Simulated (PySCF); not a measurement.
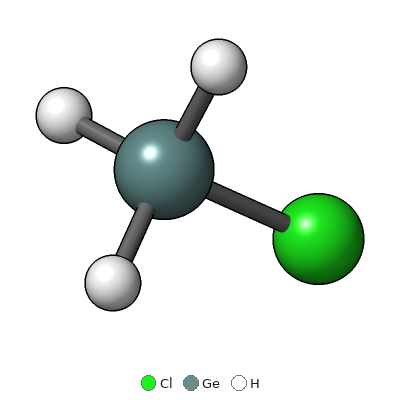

Structure of GeH₃Cl, SMILES [Cl][GeH3], singlet.

Vertical TDDFT excitations, ωB97X-D/aug-cc-pVTZ, PySCF, at a PBE0-D3(BJ)/def2-TZVP geometry (no frequency check), gas phase.

### What does its absorption spectrum look like?

The lowest singlet lies at 6.98 eV (178 nm, f = 0.044); the brightest of the first 10 is S1/S2 at 6.98 eV (178 nm), f = 0.044, mainly HOMO−1/HOMO → LUMO. No singlet lies below 3.1 eV (beyond 400 nm), so at this level no vertical transition falls in the visible.


```
 state  E (eV)  λ (nm)      f          main character
 S1/S2    6.98     178  0.044      HOMO−1/HOMO → LUMO
 S3/S4    7.83     158  0.014    HOMO/HOMO−1 → LUMO+1
    S5    8.57     145  0.000    HOMO → LUMO+4 (16 %)
 S6/S7    8.72     142  0.003    HOMO−3/HOMO−4 → LUMO
    S8    8.81     141  0.032  HOMO−1 → LUMO+3 (18 %)
S9/S10    8.84     140  0.004    HOMO−4/HOMO−3 → LUMO
```

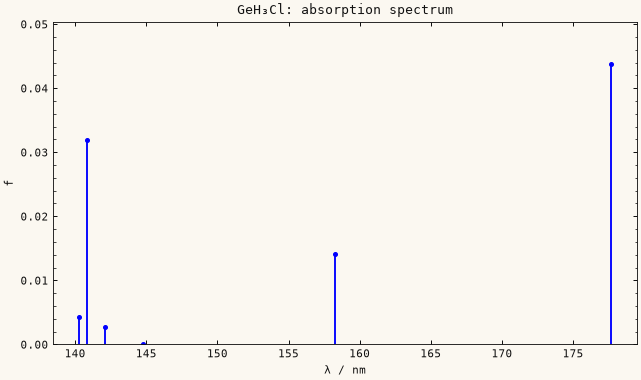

Only the first 10 singlet excitations are included. States within 0.01 eV of each other are merged, with their strengths summed.

Caveats: core orbitals are frozen in the response.

Timing: the TDDFT wB97X-D/aug-cc-pVTZ run behind this (5 atoms in its input) took 25 s (wall time) on one thread of Arm Neoverse V2, with a peak memory of 0.73 GiB. The host was shared with other jobs, which can slow a run.
